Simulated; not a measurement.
# TiAl6Ni5: properties of a relaxed candidate

The task, for TiAl6Ni5: compute bands, density of states and charges, tighten the relaxation and test it by its phonons.

Computed with an electronic-structure code (DFT PBE, scalar-relativistic, plane waves, PAW, unless a step's input says otherwise).

## 1. The system as given

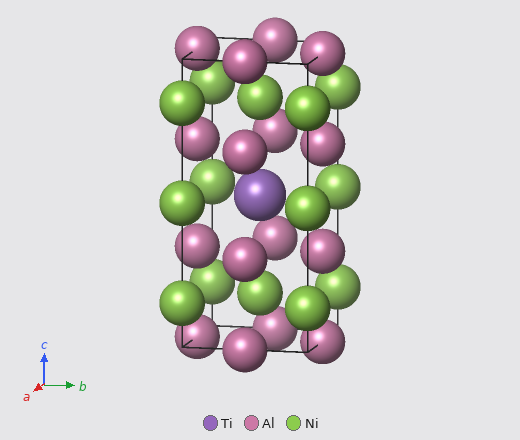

Start, viewed slightly off an axis; titanium purple, aluminium pink, nickel green. Atoms on the faces are drawn again on the opposite ones.

As a file:

```xyz
12
Lattice="4.0812 0.0000 0.0000 0.0000 4.0812 0.0000 0.0000 0.0000 9.2517" Properties=species:S:1:pos:R:3 pbc="T T T"
Ti    2.0406    2.0406    4.6258
Al    0.0000    2.0406    0.0000
Al    2.0406    0.0000    0.0000
Al    0.0000    2.0406    2.9023
Al    2.0406    0.0000    2.9023
Al    0.0000    2.0406    6.3493
Al    2.0406    0.0000    6.3493
Ni    2.0406    2.0406    1.4856
Ni    0.0000    0.0000    1.4158
Ni    0.0000    0.0000    4.6258
Ni    2.0406    2.0406    7.7661
Ni    0.0000    0.0000    7.8359
```

The cell was relaxed beforehand at this level, from a generated guess; it is a trial structure. At a tolerance of 0.05 Å it has space group P4/mmm (No. 123); it has 12.84 Å³/atom, an uncorrected energy of -0.56 eV/atom over the elements.

## 2. Static run: bands, density of states and charges

File input.yaml:

```yaml
crystal:
  lattice:
    - [4.081215672, 0.0, 0.0]
    - [0.0, 4.081215672, 0.0]
    - [0.0, 0.0, 9.251650067]
  atoms:
    - { symbol: Ti, position: [0.5, 0.5, 0.5] }
    - { symbol: Al, position: [0.0, 0.5, 0.0] }
    - { symbol: Al, position: [0.5, 0.0, 0.0] }
    - { symbol: Al, position: [0.0, 0.5, 0.3137106645] }
    - { symbol: Al, position: [0.5, 0.0, 0.3137106645] }
    - { symbol: Al, position: [0.0, 0.5, 0.6862893355] }
    - { symbol: Al, position: [0.5, 0.0, 0.6862893355] }
    - { symbol: Ni, position: [0.5, 0.5, 0.1605723883] }
    - { symbol: Ni, position: [0.0, 0.0, 0.1530284283] }
    - { symbol: Ni, position: [0.0, 0.0, 0.5] }
    - { symbol: Ni, position: [0.5, 0.5, 0.8394276117] }
    - { symbol: Ni, position: [0.0, 0.0, 0.8469715717] }
basis:
  ecutwfc: 420
kpoints:
  mp_grid: { grid: [10, 10, 4] }
  band_path:
    path:
      - [[0.0, 0.0, 0.0], [0.0, 0.5, 0.0], [0.5, 0.5, 0.0], [0.0, 0.0, 0.0], [0.0, 0.0, 0.5], [0.0, 0.5, 0.5], [0.5, 0.5, 0.5], [0.0, 0.0, 0.5]]
      - [[0.0, 0.5, 0.0], [0.0, 0.5, 0.5]]
      - [[0.5, 0.5, 0.0], [0.5, 0.5, 0.5]]
    npoints: 10
hamiltonian:
  xc: pbe
scf:
  occupations: { method: gaussian, width: 0.1 }
  n_extra_bands: 30
output:
  forces: true
  stress: true
  eigenvalues: true
  populations: true
  dos: { projected: true, de: 0.02, nscf_kmesh: { grid: [12, 12, 5] } }
  bader: false
  write_density: true
  write_potential: true
  elf: true
  volumetric_format: npy
```

The run is started by

```
dft run input.yaml --threads 4 --pin off --max-ram 8192MiB --backend cpu --events-out ev --progress --plain --runs-dir out
```

Log:

```text
Warning: RAYON_NUM_THREADS=4 ignored (pool sized by the plan → 4); use --threads N
scf.n_extra_bands = 30 over 60 filled bands (N_el = 120.0): the run solves 90 bands
Engine: dft, x86_64-unknown-linux-gnu
Pseudopotentials: kind: paw
Pseudopotential: Ti, paw, valence charge 12, recommended cutoff 420 eV (normal), Ti.paw
Pseudopotential: Al, paw, valence charge 3, recommended cutoff 420 eV (normal), Al.paw
Pseudopotential: Ni, paw, valence charge 18, recommended cutoff 420 eV (normal), Ni.paw
Functional definition: PBE
  parameter kappa = 0.804
  parameter beta = 0.06672455060314922
  exchange = pbe_x(kappa = kappa, mu = beta*pi^2/3)
  correlation = pbe_c(beta = beta)
Crystal: 12 atoms, lattice volume = 154.098 Å³
Basis set: ecut = 420 eV, 3023 PW (Γ), exchange–correlation on 60×60×128 points (8 copies of the dense FFT grid, shifted against one another)
Bands: 90, of which v1, the nominal top of the filled ones, is band 60 counted from 1 (59 counted from 0)
Symmetry: 16 space group operations
Space group: P4/mmm (ITA 123), of the structure as read, at distance tolerance 5.4e-5 Å
k-points: 63 of 400
Non-local potential: Ti, projectors of the file, l = 0: 3, l = 1: 2, l = 2: 3, l = 3: 1
Non-local potential: Al, projectors of the file, l = 0: 2, l = 1: 2, l = 2: 1
Non-local potential: Ni, projectors of the file, l = 0: 3, l = 1: 2, l = 2: 3, l = 3: 1
PAW form: soft (Blöchl's): semilocal exchange-correlation on the pseudo side does not see the compensation charge
PAW one-centre angular grid: Ti, 590 points (default); XC on 64 Gauss nodes
PAW one-centre angular grid: Al, 110 points (default); XC on 64 Gauss nodes
PAW one-centre angular grid: Ni, 590 points (default); XC on 64 Gauss nodes
Initial density: superposition of atomic densities (neutral atoms: chi_scale 0, normalization atom), corrected by the library's trained network
Initial wavefunctions: pseudopotential atomic-orbital guess
Functional: x = pbe(κ = 0.804, μ = 0.2195149727645171), c = pbe(β = 0.06672455060314922)
SCF iter   1: F=—  HF=-34930.021233 eV  |F-HF|=—  |Δ(HF+E_count)|=         —  Δρ=4.41e-3  dr2=9.50e-2  ethr=1.77e-3  ⟨swp⟩=4.9  Hψ=22012  notcnv=0  defer=698
preconditioner: auto → Kerker (q_TF=auto, 2.617 Å⁻¹)  [metal: Δε(μ)=0.010 eV  Ē_g=8.905 eV  σ=0.100 eV  W_gap=0.05  n_scr=54 (ndim 8)  ℏωp=25.4 eV  f_vac=0.000  D(μ)=5.69/eV (n_scr^D=54)]
SCF iter   2: F=—  HF=-34930.016250 eV  |F-HF|=—  |Δ(HF+E_count)|=   4.98e-3  Δρ=2.40e-3  dr2=3.83e-2  ethr=7.91e-5  ⟨swp⟩=1.0  Hψ=6553  notcnv=0  defer=772
SCF iter   3: F=—  HF=-34930.014135 eV  |F-HF|=—  |Δ(HF+E_count)|=   2.11e-3  Δρ=1.12e-3  dr2=2.76e-3  ethr=3.19e-5  ⟨swp⟩=1.0  Hψ=4284  notcnv=0  defer=772
SCF iter   4: F=—  HF=-34930.013815 eV  |F-HF|=—  |Δ(HF+E_count)|=   3.21e-4  Δρ=3.15e-4  dr2=6.29e-4  ethr=2.30e-6  ⟨swp⟩=2.1  Hψ=6826  notcnv=0  defer=772
SCF iter   5: F=—  HF=-34930.013756 eV  |F-HF|=—  |Δ(HF+E_count)|=   5.90e-5  Δρ=9.02e-5  dr2=2.26e-5  ethr=5.25e-7  ⟨swp⟩=1.7  Hψ=5156  notcnv=0  defer=772
SCF iter   6: F=—  HF=-34930.014037 eV  |F-HF|=—  |Δ(HF+E_count)|=   2.81e-4  Δρ=3.15e-5  dr2=2.47e-6  ethr=1.88e-8  ⟨swp⟩=2.0  Hψ=7321  notcnv=0  defer=772
SCF iter   7: F=—  HF=-34930.014037 eV  |F-HF|=—  |Δ(HF+E_count)|=   4.09e-7  Δρ=1.71e-5  dr2=3.72e-7  ethr=2.06e-9  ⟨swp⟩=2.0  Hψ=6495  notcnv=0  defer=772
SCF iter   8: F=-34930.014037 eV  HF=-34930.014037 eV  |F-HF|=2.67e-8  |Δ(HF+E_count)|=   2.89e-8  Δρ=4.78e-6  dr2=3.12e-8  ethr=8.33e-11  ⟨swp⟩=16.2  Hψ=45050  notcnv=0
SCF 1 converged in 8 iterations: F = -34930.014037 eV  dr2 = 3.12e-8
NSCF: frozen V_eff on 93 k-points
NSCF: frozen V_eff on 84 k-points
SCF converged after 8 iterations
Free energy (F): -34930.014037 eV
Harris-Foulkes:  -34930.014037 eV  (|F-HF|=2.67e-8)
Internal energy: -34929.984971 eV  (E = F + TS)
E sigma→0 (E₀):  -34929.999504 eV
Entropy (-TS):   -0.029066 eV (-2.422 meV/atom)
Fermi energy:    13.169483 eV
--- Per-component energies (eV) ---
  E_band       = -1897.391325
  E_kinetic    = 1847.832815
  E_local      = -24308.572961  (includes V_loc(G=0)·N_el)
  E_nonlocal   = 3258.494460
  E_hartree    = 10503.940123
  E_xc         = -767.424760
  E_vxc        = -852.453527  (∫ρ·V_xc dr)
  E_paw        = -12017.461876  (= ΣΔE_a)
  E_vpaw       = -2850.574177  (= ΣTr[D̂ρ^β])
  E_aug_tail   = 0.002460  (compensation charges beyond the density's cutoff)
  E_ewald      = -13446.795232
  E_smearing   = -0.029066  (= −TS)
  E_closure    = 0.000000  (closes the sum)
  Σ components = -34930.014037   (vs F -34930.014037, Δ=0.00e0)
--- Forces (eV/Å), atoms counted from 1 ---
  atom   1  Ti     0.00000000     0.00000000     0.00000000
  atom   2  Al     0.00000000    -0.00000000     0.00000000
  atom   3  Al    -0.00000000     0.00000000     0.00000000
  atom   4  Al     0.00000000     0.00000000     0.00419435
  atom   5  Al     0.00000000     0.00000000     0.00419435
  atom   6  Al     0.00000000     0.00000000    -0.00419435
  atom   7  Al     0.00000000     0.00000000    -0.00419435
  atom   8  Ni     0.00000000     0.00000000    -0.00465718
  atom   9  Ni     0.00000000     0.00000000    -0.00725990
  atom  10  Ni    -0.00000000    -0.00000000     0.00000000
  atom  11  Ni     0.00000000     0.00000000     0.00465718
  atom  12  Ni     0.00000000     0.00000000     0.00725990
  max |Σ_I F_I| component: 2.60e-18 eV/Å
--- Stress (GPa, compression-positive) ---
       -0.009967       0.000000       0.000000
        0.000000      -0.009967       0.000000
        0.000000       0.000000      -0.003098
  P = ⅓ Tr σ = -0.0077 GPa (-0.077 kbar)
--- Band table (eV; the first three rows and the last of 63) ---
  k-point 0: bands = ["-90.3142", "-90.3137", "-90.0257", "-90.0248", "-89.9961", "-50.7505", "-50.7428", "-50.7104", "-50.7104", "-50.7098", "-50.7098", "-50.4482", "-50.4482", "-50.4471", "-50.4471", "-50.4456", "-50.4326", "-50.4277", "-50.3748", "-50.3748", "-43.4172", "-19.7531", "-19.7531", "-19.7035", "2.3418", "3.9979", "4.6435", "8.0405", "8.5338", "8.7001", "8.8621", "9.2735", "9.2735", "9.4828", "9.6502", "9.6502", "10.0277", "10.0816", "10.2026", "10.2704", "10.6457", "10.6457", "10.9547", "11.0675", "11.0675", "11.1091", "11.1091", "11.4476", "11.4634", "11.4634", "11.6275", "11.6776", "11.7888", "12.1464", "12.1655", "12.6734", "12.7451", "12.7451", "13.2474", "13.8883", "14.3446", "14.3446", "14.4292", "14.4292", "14.6939", "14.9143", "14.9922", "15.6075", "15.7481", "16.8555", "17.1110", "17.4756", "18.4043", "18.8852", "18.8852", "19.5063", "19.5063", "19.7556", "19.7556", "20.4647", "20.9926", "21.0331", "21.0720", "21.0720", "21.2221", "21.7396", "21.8508", "21.8508", "22.4003", "22.7083"]
  k-point 1: bands = ["-90.3142", "-90.3137", "-90.0257", "-90.0248", "-89.9961", "-50.7505", "-50.7428", "-50.7104", "-50.7104", "-50.7098", "-50.7098", "-50.4482", "-50.4482", "-50.4471", "-50.4471", "-50.4457", "-50.4321", "-50.4280", "-50.3748", "-50.3748", "-43.4172", "-19.7531", "-19.7531", "-19.7035", "2.4175", "3.5565", "5.2895", "7.5842", "8.0696", "8.6302", "9.2414", "9.2414", "9.5100", "9.5298", "9.7646", "9.7646", "10.0332", "10.1437", "10.2235", "10.2624", "10.3852", "10.3852", "10.9574", "11.0472", "11.0472", "11.1301", "11.3402", "11.3402", "11.5487", "11.5487", "11.6276", "11.6776", "12.0594", "12.1464", "12.1655", "12.6392", "12.6392", "12.8564", "13.2505", "13.8226", "13.8226", "13.9959", "14.6662", "14.9146", "15.1019", "15.1019", "15.1348", "15.5500", "15.9090", "16.1351", "16.9971", "17.0574", "18.4083", "18.4083", "18.8680", "19.0516", "19.0516", "20.4574", "20.4574", "20.6236", "21.0317", "21.0959", "21.0959", "21.2286", "21.5220", "21.7179", "21.7292", "22.6702", "22.6702", "23.2588"]
  k-point 2: bands = ["-90.3142", "-90.3137", "-90.0257", "-90.0248", "-89.9961", "-50.7505", "-50.7428", "-50.7104", "-50.7104", "-50.7098", "-50.7098", "-50.4482", "-50.4482", "-50.4471", "-50.4471", "-50.4458", "-50.4316", "-50.4284", "-50.3748", "-50.3748", "-43.4172", "-19.7531", "-19.7531", "-19.7035", "2.5250", "3.2573", "6.0832", "6.6865", "8.1050", "8.5590", "9.2166", "9.2166", "9.5718", "9.7701", "9.9989", "9.9989", "10.0390", "10.0714", "10.0714", "10.1945", "10.2539", "10.2955", "10.8922", "10.9601", "11.0402", "11.0402", "11.4086", "11.4086", "11.6277", "11.6775", "11.7648", "11.7648", "12.1464", "12.1655", "12.1810", "12.4685", "12.4685", "13.1395", "13.2536", "13.6227", "13.6227", "14.1897", "14.6697", "14.9149", "15.3212", "15.3534", "15.5149", "15.5149", "15.5207", "16.1420", "16.5651", "16.9178", "17.8487", "17.8487", "19.1665", "19.2726", "19.2726", "19.9916", "19.9916", "20.9156", "21.0304", "21.1675", "21.2353", "21.7185", "22.5753", "22.5863", "22.5863", "22.6278", "22.9030", "22.9030"]
  k-point 62: bands = ["-90.3141", "-90.3137", "-90.0257", "-90.0248", "-89.9961", "-50.7504", "-50.7428", "-50.7108", "-50.7108", "-50.7101", "-50.7101", "-50.4483", "-50.4483", "-50.4470", "-50.4470", "-50.4457", "-50.4316", "-50.4284", "-50.3750", "-50.3750", "-43.4163", "-19.7652", "-19.7652", "-19.7006", "6.5348", "6.5348", "6.8689", "6.8971", "7.2283", "7.2283", "7.3887", "7.7463", "7.8965", "7.8965", "9.9161", "10.1299", "10.1360", "10.3227", "10.4641", "10.5114", "10.5114", "10.5323", "10.8469", "10.8469", "10.8634", "10.9247", "10.9247", "10.9329", "11.0410", "11.0629", "11.1014", "11.1384", "11.2123", "11.2123", "11.5183", "11.5558", "11.5558", "12.1461", "12.2978", "12.4222", "12.5418", "13.0173", "13.0173", "13.4025", "14.3222", "15.0195", "15.3227", "16.2546", "16.2546", "16.5682", "18.3575", "18.6204", "18.6204", "19.2941", "19.3232", "19.3232", "19.5041", "20.0804", "23.5709", "23.5709", "23.8960", "23.8960", "24.0152", "24.1689", "24.4008", "24.6257", "24.6257", "24.8182", "24.8182", "24.9130"]
--- Löwdin populations: 12 sites ---
  site symbol       q [e]
     0     Ti     11.5834
     1     Al      3.2786
     2     Al      3.2786
     3     Al      3.3391
     4     Al      3.3391
     5     Al      3.3391
     6     Al      3.3391
     7     Ni     17.4802
     8     Ni     17.5572
     9     Ni     17.4450
    10     Ni     17.4802
    11     Ni     17.5572
  spilling = 0.008192 (of n_electrons = 120.000000)
```

It took 1.7 min on 4 threads of Intel Xeon at 2.50GHz (Skylake/Cascade Lake), shared host; peak memory 1.3 GiB.

By site:

| atom | Löwdin electrons |
| --- | --- |
| Ti1 | 11.58 |
| Al2 | 3.28 |
| Al3 | 3.28 |
| Al4 | 3.34 |
| Al5 | 3.34 |
| Al6 | 3.34 |
| Al7 | 3.34 |
| Ni8 | 17.48 |
| Ni9 | 17.56 |
| Ni10 | 17.45 |
| Ni11 | 17.48 |
| Ni12 | 17.56 |

The Löwdin counts miss 0.98 of the 120 electrons, which the atomic orbitals do not span, so they are no charges.

bands.tsv at the labelled points (eV, zero at the Fermi level; the bands nearest the Fermi level):

| point | band 56 | band 57 | band 58 | band 59 | band 60 | band 61 | band 62 | band 63 |
| --- | --- | --- | --- | --- | --- | --- | --- | --- |
| Γ | -0.50 | -0.42 | -0.42 | 0.08 | 0.72 | 1.18 | 1.18 | 1.26 |
| X | -1.31 | -0.78 | -0.70 | -0.28 | 0.48 | 0.65 | 1.05 | 1.19 |
| M | -1.62 | -1.62 | -0.82 | -0.81 | -0.79 | -0.64 | -0.08 | -0.08 |
| Γ | -0.50 | -0.42 | -0.42 | 0.08 | 0.72 | 1.18 | 1.18 | 1.26 |
| Z | -0.70 | -0.70 | -0.03 | 0.08 | 0.45 | 0.45 | 1.02 | 1.50 |
| R | -1.14 | -0.79 | -0.61 | -0.39 | 0.24 | 0.27 | 1.17 | 1.41 |
| A | -1.61 | -1.61 | -1.02 | -0.87 | -0.75 | -0.63 | -0.15 | -0.15 |
| Z | -0.70 | -0.70 | -0.03 | 0.08 | 0.45 | 0.45 | 1.02 | 1.50 |
| X | -1.31 | -0.78 | -0.70 | -0.28 | 0.48 | 0.65 | 1.05 | 1.19 |
| R | -1.14 | -0.79 | -0.61 | -0.39 | 0.24 | 0.27 | 1.17 | 1.41 |
| M | -1.62 | -1.62 | -0.82 | -0.81 | -0.79 | -0.64 | -0.08 | -0.08 |
| A | -1.61 | -1.61 | -1.02 | -0.87 | -0.75 | -0.63 | -0.15 | -0.15 |

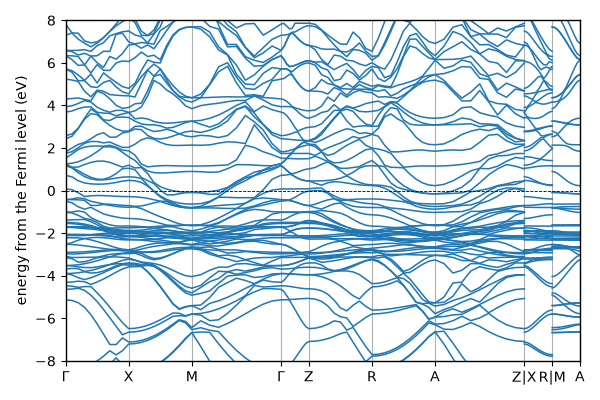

Bands along the path. Deeper bands lie below the window drawn.

Counts of states by energy window (eV from the Fermi level), total and by projection:

```csv
from,to,total,Ti 3d,Al 3s,Al 3p,Ni 4s,Ni 3d
-8,-7,2.20,0.02,0.82,0.87,0.27,0.08
-7,-6,2.83,0.06,1.04,1.12,0.22,0.29
-6,-5,3.81,0.13,1.12,1.34,0.20,0.91
-5,-4,4.24,0.14,0.61,1.61,0.29,1.48
-4,-3,10.55,0.35,0.39,2.98,0.28,6.32
-3,-2,20.44,0.55,0.10,2.34,0.20,16.86
-2,-1,16.54,0.48,0.09,1.11,0.17,14.34
-1,0,8.10,1.45,0.20,1.38,0.20,4.66
0,1,5.52,1.69,0.23,1.42,0.26,1.60
1,2,4.48,1.91,0.19,1.05,0.25,0.61
2,3,4.31,0.84,0.62,1.00,0.58,0.63
3,4,6.06,0.79,1.59,1.57,0.61,0.71
4,5,5.20,0.52,1.10,1.77,0.61,0.36
5,6,5.65,0.35,0.76,2.59,0.57,0.32
```

Below -8 eV lie 51 or so more states.

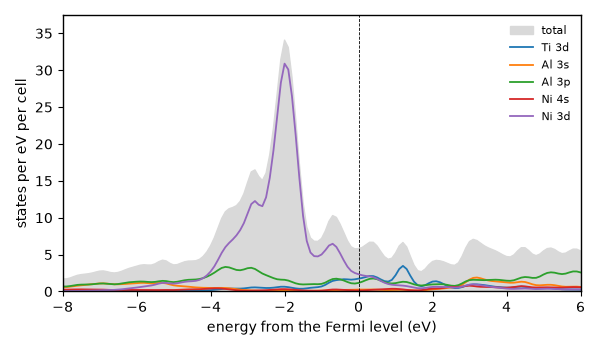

Total and projected density of states, smoothed over about 0.40 eV.

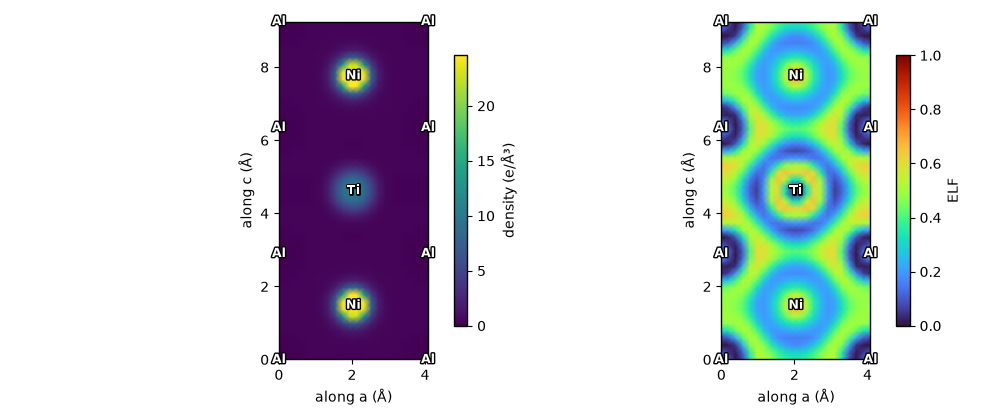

Density (left) and ELF (right) in a lattice plane of the grid's cell (edges 4.08 and 9.25 Å, at 0.500 of the third edge), which holds Ti and Al and Ni. Only atoms in the plane are labelled; the density scale stops at 24.59 e/Å³. Both are smooth fields of the valence electrons: close to the nuclei they are not physical.

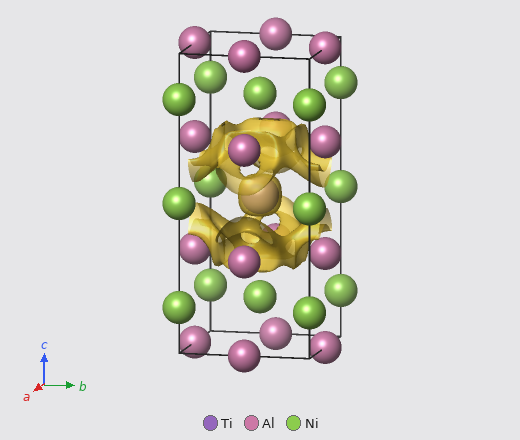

Surface of ELF = 0.56, drawn in one cell.

The highest ELF values outside the cores: 0.63 beside Al, off the lines to its neighbours, 1.1 Å from Al; 0.62 on the Al–Al line, 1.1 Å from Al; 0.52 in the shell around Al, 1.0 Å from Al.

## 3. A further run, with the input changed

File input.yaml:

```yaml
crystal:
  lattice:
    - [4.081215672, 0.0, 0.0]
    - [0.0, 4.081215672, 0.0]
    - [0.0, 0.0, 9.251650067]
  atoms:
    - { symbol: Ti, position: [0.5, 0.5, 0.5], spin: 2.0 }
    - { symbol: Al, position: [0.0, 0.5, 0.0] }
    - { symbol: Al, position: [0.5, 0.0, 0.0] }
    - { symbol: Al, position: [0.0, 0.5, 0.3137106645] }
    - { symbol: Al, position: [0.5, 0.0, 0.3137106645] }
    - { symbol: Al, position: [0.0, 0.5, 0.6862893355] }
    - { symbol: Al, position: [0.5, 0.0, 0.6862893355] }
    - { symbol: Ni, position: [0.5, 0.5, 0.1605723883] }
    - { symbol: Ni, position: [0.0, 0.0, 0.1530284283] }
    - { symbol: Ni, position: [0.0, 0.0, 0.5] }
    - { symbol: Ni, position: [0.5, 0.5, 0.8394276117] }
    - { symbol: Ni, position: [0.0, 0.0, 0.8469715717] }
basis:
  ecutwfc: 420
kpoints:
  mp_grid: { grid: [10, 10, 4] }
hamiltonian:
  xc: pbe
scf:
  occupations: { method: gaussian, width: 0.1 }
  max_iter: 50
output:
  forces: true
  eigenvalues: true
  stress: true
```

The run is started by

```
dft run input.yaml --threads 4 --pin off --max-ram 8192MiB --backend cpu --events-out ev --progress --plain --runs-dir out
```

Log:

```text
Error: inconsistent input (magnetization.spin_polarized): false but per-atom `spin:`, `per_species`, `initial_magnetization`, `magnetic_field`, or `spin_locking` is set
```

It took 0.1 s on 4 threads of Intel Xeon at 2.50GHz (Skylake/Cascade Lake), shared host; peak memory 0.037 GiB.

## 4. Diagnosis

Nothing was computed: the input was turned down at the start. It says: «inconsistent input (magnetization.spin_polarized): false but per-atom `spin:`, `per_species`, `initial_magnetization`, `magnetic_field`, or `spin_locking` is set»

Moments need two spin channels, and the input asks for one.

The cure: make the spin settings agree.

[end of part 1 of 3]
